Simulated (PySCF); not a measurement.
# CH2S− (SMILES [CH2][S-]) at 4 levels

Wanted: a comparison of 4 runs (U-r2SCAN/STO-6G, U-wB97X-V/STO-6G, UPBE/STO-6G, UMP2/STO-6G) of CH2S−. Input form: a Python script.

The results are computed with PySCF 2.14.0.

11 further runs of the same task are left out: 2 that didn't finish, 9 set aside as unsound or not needed.

### 1 The system as given

The species is CH2S− (4 atoms), meant as a doublet with charge -1. As SMILES, `[CH2][S-]`. The C1–H4 distance was set to 3.048 Å, away from the relaxed value. At this shape a bond of the SMILES string is far longer than usual.

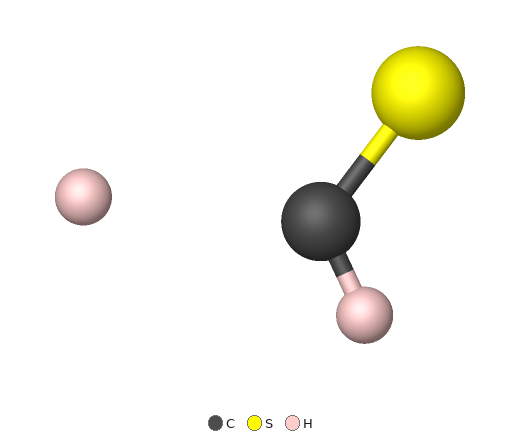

The structure, seen from a chosen angle (carbon dark grey, sulfur yellow, hydrogen pink).

### 2 The energy at U-r2SCAN/STO-6G (run 1)

The input, input.xyz:

```xyz
4

C     -1.221496    -0.296100     1.464639
S     -1.693536     1.152900     2.221189
H     -1.978446    -1.066730     1.330979
H      0.866540    -0.123310    -0.748530
```

The input, calc.py:

```python
from pyscf import gto, dft

mol = gto.M(
    atom='input.xyz',
    max_memory=1860,
    basis='sto-6g',
    verbose=4,
    spin=1,
    charge=-1,
)

ks = dft.UKS(mol)
ks.xc = 'r2scan'
ks.grids.level = 5
ks.conv_tol = 1e-10
ks.kernel()
if not ks.converged:
    ks = ks.newton().run(ks.mo_coeff, ks.mo_occ)

etot = ks.e_tot
print('Final energy', etot)
```

Command:

```bash
$ OMP_NUM_THREADS=1 python calc.py
```

Output:

```text
PySCF version 2.14.0

[INPUT] num. atoms = 4
[INPUT] num. electrons = 25
[INPUT] charge = -1
[INPUT] spin (= nelec alpha-beta = 2S) = 1
[INPUT] symmetry False subgroup None
[INPUT] Mole.unit = angstrom
[INPUT] Symbol           X                Y                Z      unit          X                Y                Z       unit  Magmom
[INPUT]  1 C     -1.221496000000  -0.296100000000   1.464639000000 AA   -2.308292902252  -0.559547905484   2.767766581357 Bohr   0.0
[INPUT]  2 S     -1.693536000000   1.152900000000   2.221189000000 AA   -3.200319222091   2.178665249011   4.197438880897 Bohr   0.0
[INPUT]  3 H     -1.978446000000  -1.066730000000   1.330979000000 AA   -3.738721092241  -2.015827548857   2.515185787547 Bohr   0.0
[INPUT]  4 H      0.866540000000  -0.123310000000  -0.748530000000 AA    1.637523275981  -0.233022128420  -1.414516696021 Bohr   0.0

nuclear repulsion = 39.5310921822013
number of shells = 10
number of NR pGTOs = 96
number of NR cGTOs = 16
basis = sto-6g
ecp = {}

[... 37 lines left out ...]
WARN: HOMO -0.142479990103977 >= LUMO -0.142479990103978
[... 106 lines left out ...]
converged SCF energy = -435.590575753106  <S^2> = 1.0322121  2S+1 = 2.2646961
Final energy -435.59057575310635
```

Wall time 12 s (1 thread of Arm Neoverse V1, shared host); peak memory 0.2 GiB.

### 3 The energy at U-wB97X-V/STO-6G (run 2)

The input, job.py:

```python
from pyscf import gto, dft

mol = gto.M(
    atom=[
    ('C', (-1.221496, -0.296100, 1.464639)),
    ('S', (-1.693536, 1.152900, 2.221189)),
    ('H', (-1.978446, -1.066730, 1.330979)),
    ('H', (0.866540, -0.123310, -0.748530)),
],
    basis='sto-6g',
    max_memory=1860,
    spin=1,
    charge=-1,
    verbose=3,
)

mf = dft.UKS(mol)
mf.xc = 'wb97x-v'
mf.grids.level = 5
mf.nlcgrids.level = 1
mf.conv_tol = 1e-10
mf.kernel()
if not mf.converged:
    mf = mf.newton().run(mf.mo_coeff, mf.mo_occ)

e_final = mf.e_tot
print('Final energy', e_final)
```

Command:

```bash
$ OMP_NUM_THREADS=1 python job.py
```

Output:

```text
WARN: HOMO -0.110561821812142 >= LUMO -0.110561821812143

converged SCF energy = -435.529006202189  <S^2> = 0.99989811  2S+1 = 2.2359768
Final energy -435.5290062021894
```

Run time: 32 s. Hardware: 1 thread of Arm Neoverse V1, shared host; peak memory 0.19 GiB.

Run 3 isn't shown in full; the table further down has it.

### 4 A single-point energy at UMP2/STO-6G (run 4)

The input, geometry.xyz:

```xyz
4

C     -1.221496    -0.296100     1.464639
S     -1.693536     1.152900     2.221189
H     -1.978446    -1.066730     1.330979
H      0.866540    -0.123310    -0.748530
```

The input, input.py:

```python
from pyscf import gto, mp

mol = gto.M(
    atom='geometry.xyz',
    verbose=3,
    spin=1,
    max_memory=1860,
    basis='sto-6g',
    charge=-1,
)

calc0 = mol.UHF()
calc0.conv_tol = 1e-10
calc0.kernel()
if not calc0.converged:
    calc0 = calc0.newton().run(calc0.mo_coeff, calc0.mo_occ)

pt = mp.MP2(calc0, frozen=6).run()
e_tot = pt.e_tot
print('E = %.10f Eh' % e_tot)
```

Command:

```bash
$ OMP_NUM_THREADS=1 python input.py
```

Output:

```text
converged SCF energy = -434.676618062981  <S^2> = 0.75027978  2S+1 = 2.0002798
E(UMP2) = -434.751600194638  E_corr = -0.0749821316569751
E(SCS-UMP2) = -434.755007714453  E_corr = -0.0783896514718261
E = -434.7516001946 Eh
```

It took 0.99 s on 1 thread of Arm Neoverse V1, shared host; peak memory 0.12 GiB.

### 5 The series

| run | level | nlc grid | integration grid | energy (Eh) | HOMO energy (eV) | LUMO energy (eV) | ⟨S²⟩ | wall time |
| --- | --- | --- | --- | --- | --- | --- | --- | --- |
| 1 | U-r2SCAN/STO-6G | – | 5 | -435.590576 | 7.06 | 7.82 | 1.032 | 12 s |
| 2 | U-wB97X-V/STO-6G | 1 | 5 | -435.529006 | 4.55 | 10.00 | 1.000 | 32 s |
| 3 | UPBE/STO-6G | – | 5 | -435.376227 | 7.10 | 7.48 | 0.837 | 13 s |
| 4 | UMP2/STO-6G | – | – | -434.751600 | 4.41 | 12.69 | 0.750 | 0.99 s |

### 6 Results

| quantity | value |
| --- | --- |
| run 4: total energy | -434.75160 Eh |
| run 4: HOMO energy (Hartree–Fock orbitals) (highest over α and β) | 4.41 eV |
| run 4: LUMO energy (Hartree–Fock orbitals) (lowest over α and β) | 12.69 eV |
| run 4: correlation energy (6 core orbitals frozen) | -75.0 mEh |
| run 4: ⟨S²⟩ of the reference determinant | 0.750 |

In words: Totals of different functionals can't be ranked against each other. In runs 1, 2, 3, 4 the HOMO lies above zero, so the outermost electron may be held by the basis alone. In runs 1, 2, 3, 4 the basis is minimal, so the values are rough. Spin contamination of the reference: run 1 ⟨S²⟩ = 1.03, run 2 ⟨S²⟩ = 1.00. All runs together took 58 s, the longest 32 s.
